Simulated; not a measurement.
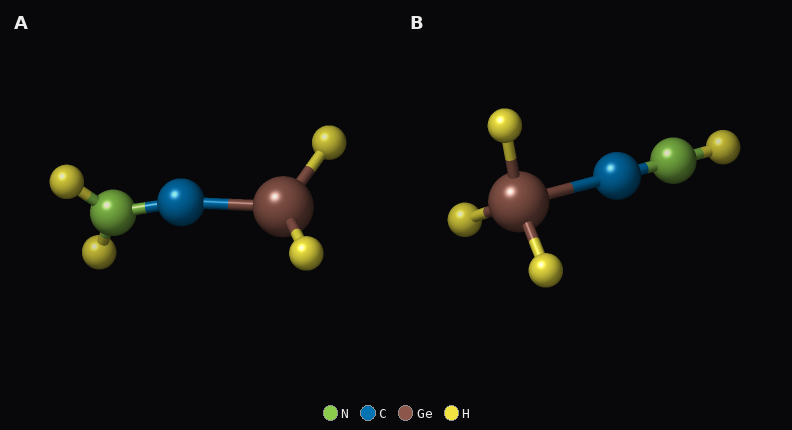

2 stationary structures of one formula. State: charge +1, singlet. Geometries: PBE-D4/def2-SVP. Electronic energies: PBE-D4/def2-SVP, without zero-point energy. No frequency run is at hand to confirm each as a minimum. Each is one conformer, not always the lowest.

### Rank them by energy, lowest first.

B is lowest (C3v); A lies 85.8 kJ/mol above it.

Of two timed runs behind this (inputs of 7 atoms), the shorter took 12 s of wall time and the longer 14 s, on 2 threads of Arm Neoverse V2. The hosts were shared with other jobs. The program was a development build.
